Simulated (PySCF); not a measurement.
**NMR shielding calculation, with input and output: C₄F₆O₃**

System: C₄F₆O₃ ((CF3CO)2O), SMILES O=C(OC(=O)C(F)(F)F)C(F)(F)F.
Method: GIAO KT3/pcSseg-1 NMR shielding, non-relativistic, IEF-PCM dimethylsulfoxide (PySCF 2.14.0).

The geometry comes from this level: GFN2-xTB. Figures and captions count atoms from 1; the log counts them from 0 in places.

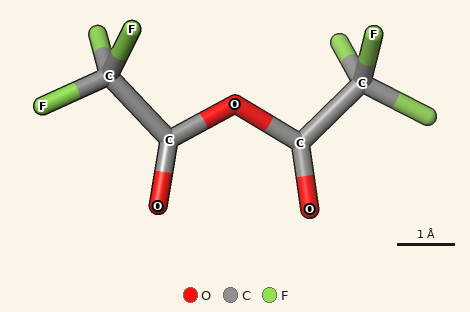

Fig. 1: The structure (stick view, seen at a tilt).

Input
```
{"job": {"xc": "KT3", "basis": "pcSseg-1", "solvent": "dimethylsulfoxide", "kind": "nmr", "pop": true}, "charge": 0, "multiplicity": 1}
O      1.123882     0.113089    -2.506247
C      1.094118     0.011533    -1.332951
O     -0.005144     0.003726    -0.522233
C     -1.273304     0.141282    -1.010634
O     -1.601405     0.295773    -2.131465
C     -2.242057     0.058884     0.212282
F     -3.503848     0.181684    -0.177191
F     -2.109879    -1.109821     0.839967
F     -1.978731     1.028171     1.088790
C      2.342509    -0.145490    -0.406849
F      3.460834    -0.145459    -1.119764
F      2.282201    -1.288496     0.276535
F      2.406437     0.855611     0.471242
```

The first line tells a small driver script what to run in PySCF; the rest is the geometry in Å.

Launched with:
```bash
OMP_NUM_THREADS=1 python <driver script> task.json out
```

The program's output
```
coarse grid: 14120 points
cycle   1  E = -988.4645265245  dE =  2.859e+00  |g| = 1.990e+00  |ddm| = 3.510e+00
cycle   2  E = -985.3068406876  dE =  3.158e+00  |g| = 4.604e+00  |ddm| = 3.847e+00
cycle   3  E = -989.0019749020  dE = -3.695e+00  |g| = 7.987e-01  |ddm| = 3.213e+00
cycle   4  E = -989.0969891692  dE = -9.501e-02  |g| = 3.915e-01  |ddm| = 6.793e-01
cycle   5  E = -989.1240870875  dE = -2.710e-02  |g| = 6.052e-02  |ddm| = 2.269e-01
cycle   6  E = -989.1247764543  dE = -6.894e-04  |g| = 2.051e-02  |ddm| = 4.923e-02
cycle   7  E = -989.1248371260  dE = -6.067e-05  |g| = 7.437e-03  |ddm| = 1.376e-02
cycle   8  E = -989.1248467483  dE = -9.622e-06  |g| = 7.669e-04  |ddm| = 4.296e-03
final grid: 148080 points
cycle   9  E = -989.4722005666  dE = -3.086e-04  |g| = 6.012e-02  |ddm| = 8.325e-02
cycle  10  E = -989.4712626416  dE =  9.379e-04  |g| = 9.858e-02  |ddm| = 8.839e-02
cycle  11  E = -989.4727125774  dE = -1.450e-03  |g| = 6.030e-03  |ddm| = 5.600e-02
cycle  12  E = -989.4727188016  dE = -6.224e-06  |g| = 2.489e-03  |ddm| = 4.560e-03
cycle  13  E = -989.4727198932  dE = -1.092e-06  |g| = 5.546e-04  |ddm| = 1.632e-03
cycle  14  E = -989.4727199474  dE = -5.426e-08  |g| = 1.750e-04  |ddm| = 4.722e-04
cycle  15  E = -989.4727199527  dE = -5.251e-09  |g| = 3.693e-05  |ddm| = 1.162e-04
cycle  16  E = -989.4727199529  dE = -1.658e-10  |g| = 2.268e-05  |ddm| = 3.238e-05
```

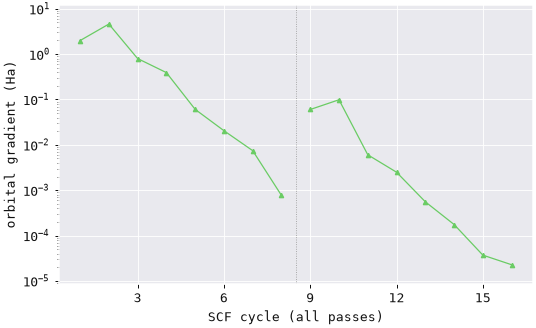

Fig. 2: Convergence of the self-consistent field: orbital gradient against the SCF cycle. The dotted line marks the change from a coarse to the final integration grid. The first 8 cycles use a coarse grid, the final grid takes over at cycle 9, and the field converges after 16 cycles in all.

```
converged SCF energy = -989.4727199529

GIAO shielding tensors (ppm)
atom      isotropic    diamagn.    paramagn.     s11        s22        s33       span
  0 O      -92.962     398.600    -491.562   -340.645   -238.219    299.978    640.623
  1 C       37.337     251.222    -213.886    -63.271     61.339    113.941    177.212
  2 O       45.309     411.591    -366.282   -143.983    108.484    171.424    315.407
  3 C       37.342     251.554    -214.212    -63.264     61.339    113.950    177.214
  4 O      -92.905     398.763    -491.668   -340.555   -238.143    299.984    640.539
  5 C       63.860     243.671    -179.810     44.825     66.481     80.275     35.450
  6 F      255.776     465.436    -209.659    182.996    247.821    336.512    153.515
  7 F      245.865     475.999    -230.133    170.741    229.872    336.983    166.242
  8 F      245.793     476.284    -230.491    170.856    229.718    336.804    165.948
  9 C       63.860     243.853    -179.993     44.824     66.478     80.277     35.453
 10 F      255.764     464.847    -209.083    182.989    247.798    336.505    153.516
 11 F      245.799     475.958    -230.159    170.865    229.728    336.803    165.937
 12 F      245.865     476.264    -230.399    170.739    229.880    336.977    166.238
```

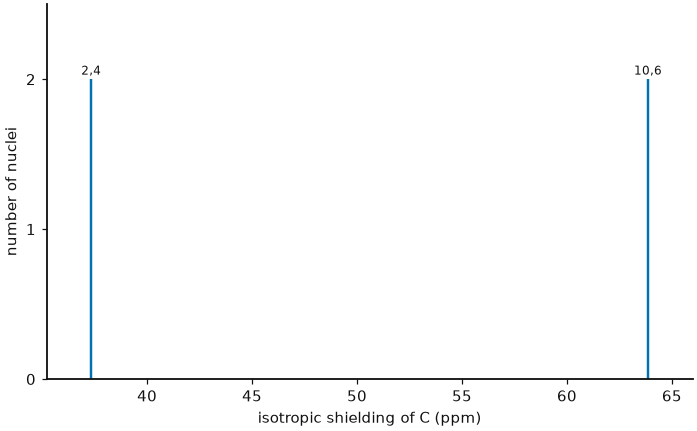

Fig. 3: Isotropic shieldings of the carbon nuclei in this fixed geometry, labelled by atom number; shielding grows to the right, so chemical shift grows to the left. The least shielded is C2 (37.3 ppm), the most shielded C6 (63.9 ppm).

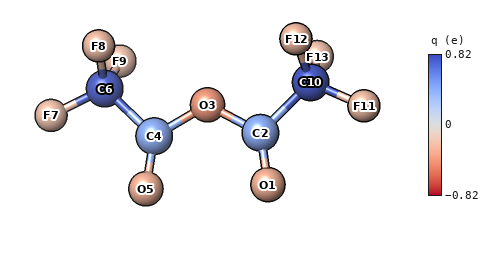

Fig. 4: Mulliken charges, as the colour of each atom (ball-and-stick view, seen at a tilt; atoms are numbered from 1 in the order of the input). By element: O −0.43 to −0.30, C +0.42 to +0.78 and F −0.23 e.

Results in brief

- outcome: converged
- total energy: −989.472720 hartree
- HOMO: −7.67 eV
- LUMO: −3.39 eV
- dipole moment: 1.38 D
- isotropic shielding, O: −93.0 to 45.3 ppm
- isotropic shielding, C: 37.3 to 63.9 ppm
- isotropic shielding, F: 245.8 to 255.8 ppm
- hardware: 1 CPU thread, shared host
- wall time: 29 s
- peak memory: 0.92 GiB

Hardware used: one thread of Arm Neoverse V2. The machine was shared with other jobs.
